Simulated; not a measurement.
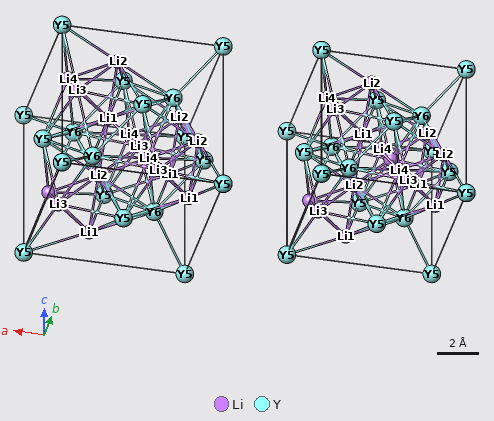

Two geometries of crystalline Li₂Y (built on the cubic Laves (C15)_227 type) (coarse preliminary run), drawn at one scale. One is the start of a relaxation, the other its converged end. Style: ball-and-stick. Shown: the conventional cell (4 times the calculation's cell), from a free direction. Lengths and directions refer to the drawn axes.

These are results of DFT PBE, scalar-relativistic, plane waves, PAW, not measurements. Settings: plane-wave cutoff 420 eV; k-point mesh 4 × 4 × 4; occupations gaussian; smearing width 0.1 eV; no spin polarisation; cell and atoms relaxed; force threshold 0.04 eV/Å; at most 70 steps.

> Which of the two is the end point?

The left one is the relaxed one. Case: cubic Laves (C15) type (Fd-3m, No. 227). After 3 accepted moves (4 points after the start) the energy has fallen by 226 meV per atom. All forces vanish by symmetry, so only the cell relaxes. Pressure: 13.82 GPa at the start and 0.29 GPa at the end. At 1 point the geometry stayed and the basis and grid were re-selected for the new cell (energy shift of 0.4 meV per atom at most each time). No atom moves by more than 0.005 Å relative to the cell. The volume changes by +37.7 %, with a = b = c 7.436 → 8.272 Å (+11.2 %). Near-neighbour distances that change, for instance: Y5–Y6 3.220 → 3.582 Å, Li1–Y5 3.083 → 3.429 Å, Li1–Li2 2.629 → 2.925 Å. The space group stays Fd-3m (No. 227). Cost: 7 s on 1 thread of Intel(R) Xeon(R) 6975P-C (Granite Rapids), on a shared host, peak memory 0.43 GiB.
